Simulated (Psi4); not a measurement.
AlP$_{2}$Cl: interaction calculation (part 1 of 2)

System: AlP$_{2}$Cl.
Method: SAPT0/def2-TZVP, RHF (Psi4 1.11).

The geometry comes from this level: GFN2-xTB.

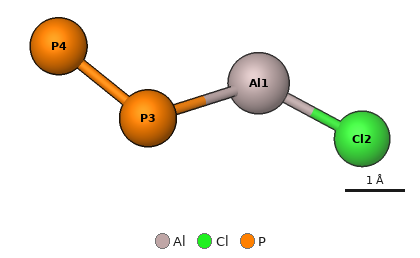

The input geometry (ball-and-stick view, seen at a tilt; atoms are numbered from 1 in the order of the input). Sticks mark near contacts. Bond lengths as drawn: Al–Cl 2.03 Å, Al–P 2.39 Å and P–P 1.96 Å.

Results in brief

| quantity | value |
| --- | --- |
| outcome | converged |
| SCF energy | −1382.934820 hartree |
| basis functions | 148 |
| hardware | 1 thread of AMD EPYC (Zen 3), 24 GiB of memory available, shared host |
| wall time | 12 s |
| peak memory | 0.33 GiB |

The input (input.dat)
```
memory 1600 MB

molecule mol {
  0 1
  Al     0.702460    -0.736590     0.356840
  Cl     0.595410    -2.314110     1.637120
  --
  0 1
  P     -0.929650     0.857260    -0.339330
  P     -0.368220     2.193440    -1.654630
  symmetry c1
  no_reorient
  no_com
}

set globals {
  basis def2-TZVP
  scf_type df
  freeze_core true
}

result = energy("sapt0")
```

Command:
```bash
psi4 input.dat output.dat -n 1
```

Output
```
Psi4 1.11 release

   => Loading Basis Set <=

    Name: DEF2-TZVP
    Role: ORBITAL
    Keyword: BASIS

   => Loading Basis Set <=

    Name: DEF2-TZVP
    Role: ORBITAL
    Keyword: BASIS

  //>>>>>>>>>>>>>>>>>>>>>>>>>>>>>>>>>>>//
  //              Dimer HF             //
  //<<<<<<<<<<<<<<<<<<<<<<<<<<<<<<<<<<<//

   => Loading Basis Set <=

    Name: DEF2-TZVP
    Role: ORBITAL
    Keyword: BASIS

         ---------------------------------------------------------
                                   SCF
                              RHF Reference
                        1 Threads,   1525 MiB Core
         ---------------------------------------------------------

  ==> Geometry <==

    Molecular point group: c1
    Full point group: C1

    Geometry (in Angstrom), charge = 0, multiplicity = 1:

       Center              X                  Y                   Z               Mass
    ------------   -----------------  -----------------  -----------------  -----------------
         AL           0.702460000000    -0.736590000000     0.356840000000    26.981538530000
         CL           0.595410000000    -2.314110000000     1.637120000000    34.968852682000
         P           -0.929650000000     0.857260000000    -0.339330000000    30.973761998420
         P           -0.368220000000     2.193440000000    -1.654630000000    30.973761998420

  Running in c1 symmetry.

  Rotational constants: A =      0.63838  B =      0.02860  C =      0.02737 [cm^-1]
  Rotational constants: A =  19138.18234  B =    857.30386  C =    820.59274 [MHz]
  Nuclear repulsion =  246.639097415114435

  Charge       = 0
  Multiplicity = 1
  Electrons    = 60
  Nalpha       = 30
  Nbeta        = 30

  ==> Algorithm <==

  SCF Algorithm Type is DF.
  DIIS enabled.
  MOM disabled.
  Fractional occupation disabled.
  Guess Type is SAD.
  Energy threshold   = 1.00e-08
  Density threshold  = 1.00e-08
  Integral threshold = 1.00e-12

  ==> Primary Basis <==

  Basis Set: DEF2-TZVP
    Blend: DEF2-TZVP
    Number of shells: 52
    Number of basis functions: 148
    Number of Cartesian functions: 168
    Spherical Harmonics?: true
    Max angular momentum: 3

   => Loading Basis Set <=

    Name: (DEF2-TZVP AUX)
    Role: JKFIT
    Keyword: DF_BASIS_SCF

  ==> Integral Setup <==

  DFHelper Memory: AOs need 0.082 GiB; user supplied 1.118 GiB.
  SCF_SUBTYPE=INCORE selected. In-core MEM_DF algorithm will be used.
  Using in-core AOs.

  ==> MemDFJK: Density-Fitted J/K Matrices <==

    J tasked:                   Yes
    K tasked:                   Yes
    wK tasked:                   No
    Memory [MiB]:              1144
    Algorithm:                 Core
    Schwarz Cutoff:           1E-12
    Mask sparsity (%):       9.4777
    Fitting Condition:        1E-10

   => Auxiliary Basis Set <=

  Basis Set: (DEF2-TZVP AUX)
    Blend: DEF2-UNIVERSAL-JKFIT
    Number of shells: 152
    Number of basis functions: 512
    Number of Cartesian functions: 620
    Spherical Harmonics?: true
    Max angular momentum: 4

  Minimum eigenvalue in the overlap matrix is 1.5373181299E-03.
  Reciprocal condition number of the overlap matrix is 3.4309788663E-04.
    Using symmetric orthogonalization.

  ==> Pre-Iterations <==

  SCF Guess: Superposition of Atomic Densities via on-the-fly atomic UHF (no occupation information).

   -------------------------
    Irrep   Nso     Nmo
   -------------------------
     A        148     148
   -------------------------
    Total     148     148
   -------------------------

  ==> Iterations <==

                           Total Energy        Delta E     RMS |[F,P]|

   @DF-RHF iter SAD: -1382.15817650914960   -1.38216e+03   0.00000e+00
   @DF-RHF iter   1: -1382.84329574990966   -6.85119e-01   2.59143e-03 DIIS/ADIIS
   @DF-RHF iter   2: -1382.89092692071426   -4.76312e-02   1.60870e-03 DIIS/ADIIS
   @DF-RHF iter   3: -1382.92961278713619   -3.86859e-02   3.89646e-04 DIIS/ADIIS
   @DF-RHF iter   4: -1382.93329660573659   -3.68382e-03   1.62280e-04 DIIS/ADIIS
   @DF-RHF iter   5: -1382.93450521990258   -1.20861e-03   7.58242e-05 DIIS
   @DF-RHF iter   6: -1382.93475661294974   -2.51393e-04   2.92608e-05 DIIS
   @DF-RHF iter   7: -1382.93481439801849   -5.77851e-05   9.49790e-06 DIIS
   @DF-RHF iter   8: -1382.93481898617847   -4.58816e-06   3.53498e-06 DIIS
   @DF-RHF iter   9: -1382.93481976651901   -7.80341e-07   1.22556e-06 DIIS
   @DF-RHF iter  10: -1382.93481990384225   -1.37323e-07   4.66441e-07 DIIS
   @DF-RHF iter  11: -1382.93481992781699   -2.39747e-08   2.33013e-07 DIIS
   @DF-RHF iter  12: -1382.93481993503156   -7.21457e-09   1.44355e-07 DIIS
   @DF-RHF iter  13: -1382.93481993908972   -4.05817e-09   9.44014e-08 DIIS
   @DF-RHF iter  14: -1382.93481994142121   -2.33149e-09   5.64611e-08 DIIS
   @DF-RHF iter  15: -1382.93481994236754   -9.46329e-10   3.07617e-08 DIIS
   @DF-RHF iter  16: -1382.93481994260196   -2.34422e-10   1.56176e-08 DIIS
   @DF-RHF iter  17: -1382.93481994265744   -5.54792e-11   8.88536e-09 DIIS
  Energy and wave function converged.

  ==> Post-Iterations <==

    Orbital Energies [Eh]
    ---------------------

    Doubly Occupied:

       1A   -104.834038     2A    -79.965559     3A    -79.955183
       4A    -58.528362     5A    -10.565203     6A     -8.031557
       7A     -8.030778     8A     -8.030741     9A     -7.510745
      10A     -7.498590    11A     -5.403198    12A     -5.402376
      13A     -5.402087    14A     -5.390423    15A     -5.390123
      16A     -5.389245    17A     -4.942663    18A     -3.253398
      19A     -3.252498    20A     -3.252228    21A     -1.102156
      22A     -0.886584    23A     -0.645561    24A     -0.570266
      25A     -0.491151    26A     -0.490550    27A     -0.438421
      28A     -0.388901    29A     -0.361553    30A     -0.262065

    Virtual:

      31A     -0.016487    32A     -0.003360    33A      0.062928
      34A      0.094329    35A      0.134309    36A      0.180640
      37A      0.200610    38A      0.252404    39A      0.257807
      40A      0.262256    41A      0.270819    42A      0.276199
      43A      0.294060    44A      0.303747    45A      0.341559
      46A      0.343210    47A      0.355535    48A      0.377187
      49A      0.384289    50A      0.423898    51A      0.444219
      52A      0.445209    53A      0.462447    54A      0.490814
      55A      0.517871    56A      0.523018    57A      0.525687
      58A      0.575386    59A      0.584439    60A      0.618464
      61A      0.628455    62A      0.669186    63A      0.680210
      64A      0.721630    65A      0.727722    66A      0.753804
      67A      0.763547    68A      0.790236    69A      0.805362
      70A      0.857409    71A      0.906114    72A      0.919108
      73A      0.925637    74A      0.939061    75A      0.944493
      76A      0.982740    77A      1.018161    78A      1.070451
      79A      1.086557    80A      1.103188    81A      1.188930
      82A      1.218084    83A      1.284009    84A      1.372503
      85A      1.398134    86A      1.415570    87A      1.485710
      88A      1.486349    89A      1.511976    90A      1.517563
      91A      1.540082    92A      1.551426    93A      1.608753
      94A      1.618631    95A      1.619322    96A      1.647008
      97A      1.655232    98A      1.712889    99A      1.733126
     100A      1.737541   101A      1.766985   102A      1.768299
     103A      1.801673   104A      1.841408   105A      1.844948
     106A      1.857918   107A      1.950577   108A      1.956060
     109A      1.981564   110A      2.117784   111A      2.122540
     112A      2.178834   113A      2.195039   114A      2.228035
     115A      2.233758   116A      2.247769   117A      2.297631
     118A      2.383551   119A      2.400087   120A      2.400773
     121A      2.415300   122A      2.420776   123A      2.454781
     124A      2.488993   125A      2.514512   126A      2.559221
     127A      2.569532   128A      2.629231   129A      2.746915
     130A      2.775323   131A      2.945731   132A      3.252974
     133A      7.622557   134A      7.843917   135A      7.894721
     136A      7.912842   137A      7.995265   138A      8.129352
     139A      8.317998   140A      9.854786   141A      9.942992
     142A     10.233074   143A     11.498205   144A     11.520402
     145A     11.812653   146A     13.887560   147A     14.929972
     148A     25.590050

    Final Occupation by Irrep:
              A
    DOCC [    30 ]
    NA   [    30 ]
    NB   [    30 ]

  @DF-RHF Final Energy: -1382.93481994265744

   => Energetics <=

    Nuclear Repulsion Energy =            246.6390974151144349
    One-Electron Energy =               -2407.8154307210847946
    Two-Electron Energy =                 778.2415133633129471
    Total Energy =                      -1382.9348199426572137

Computation Completed

Properties will be evaluated at   0.000000,   0.000000,   0.000000 [a0]

Properties computed using the SCF density matrix

 Multipole Moments:

 ------------------------------------------------------------------------------------
     Multipole            Electronic (a.u.)      Nuclear  (a.u.)        Total (a.u.)
 ------------------------------------------------------------------------------------

 L = 1.  Multiply by 2.5417464519 to convert [e a0] to [Debye]
 Dipole X            :          0.8631193           -0.4045904            0.4585289
 Dipole Y            :          5.6199129           -5.9621615           -0.3422486
 Dipole Z            :         -4.7203794            4.8387571            0.1183777
 Magnitude           :                                                    0.5842912

 ------------------------------------------------------------------------------------

	total time  =          3 seconds =       0.05 minutes

  //>>>>>>>>>>>>>>>>>>>>>>>>>>>>>>>>>>>//
  //            Monomer A HF           //
  //<<<<<<<<<<<<<<<<<<<<<<<<<<<<<<<<<<<//

  ==> Geometry <==

    Molecular point group: c1
    Full point group: C1

    Geometry (in Angstrom), charge = 0, multiplicity = 1:

       Center              X                  Y                   Z               Mass
    ------------   -----------------  -----------------  -----------------  -----------------
         AL           0.702460000000    -0.736590000000     0.356840000000    26.981538530000
         CL           0.595410000000    -2.314110000000     1.637120000000    34.968852682000
      Gh(P)          -0.929650000000     0.857260000000    -0.339330000000    30.973761998420
      Gh(P)          -0.368220000000     2.193440000000    -1.654630000000    30.973761998420

  Running in c1 symmetry.

  Rotational constants: A =      0.63838  B =      0.02860  C =      0.02737 [cm^-1]
  Rotational constants: A =  19138.18234  B =    857.30386  C =    820.59274 [MHz]
  Nuclear repulsion =   57.482816245072868

  Charge       = 0
  Multiplicity = 1
  Electrons    = 30
  Nalpha       = 15
  Nbeta        = 15

  ==> Iterations <==

                           Total Energy        Delta E     RMS |[F,P]|

   @DF-RHF iter SAD:  -701.00189617921410   -7.01002e+02   0.00000e+00
   @DF-RHF iter   1:  -701.48050734556887   -4.78611e-01   1.49608e-03 DIIS/ADIIS
   @DF-RHF iter   2:  -701.49309132825226   -1.25840e-02   5.48219e-04 DIIS/ADIIS
   @DF-RHF iter   3:  -701.49494212895729   -1.85080e-03   5.37682e-05 DIIS
   @DF-RHF iter   4:  -701.49500385435169   -6.17254e-05   1.68811e-05 DIIS
   @DF-RHF iter   5:  -701.49501279443450   -8.94008e-06   4.66879e-06 DIIS
   @DF-RHF iter   6:  -701.49501359723604   -8.02802e-07   1.08358e-06 DIIS
   @DF-RHF iter   7:  -701.49501363392199   -3.66859e-08   3.08045e-07 DIIS
   @DF-RHF iter   8:  -701.49501363680065   -2.87866e-09   5.99407e-08 DIIS
   @DF-RHF iter   9:  -701.49501363688501   -8.43556e-11   9.15622e-09 DIIS
  Energy and wave function converged.

  ==> Post-Iterations <==

    Final Occupation by Irrep:
              A
    DOCC [    15 ]
    NA   [    15 ]
    NB   [    15 ]

  @DF-RHF Final Energy:  -701.49501363688501

   => Energetics <=

    Nuclear Repulsion Energy =             57.4828162450728684
    One-Electron Energy =               -1087.1102686091721807
    Two-Electron Energy =                 328.1324387272143781
    Total Energy =                       -701.4950136368850053

Computation Completed

Properties will be evaluated at   0.000000,   0.000000,   0.000000 [a0]

Properties computed using the SCF density matrix

 Multipole Moments:

 ------------------------------------------------------------------------------------
     Multipole            Electronic (a.u.)      Nuclear  (a.u.)        Total (a.u.)
 ------------------------------------------------------------------------------------
```
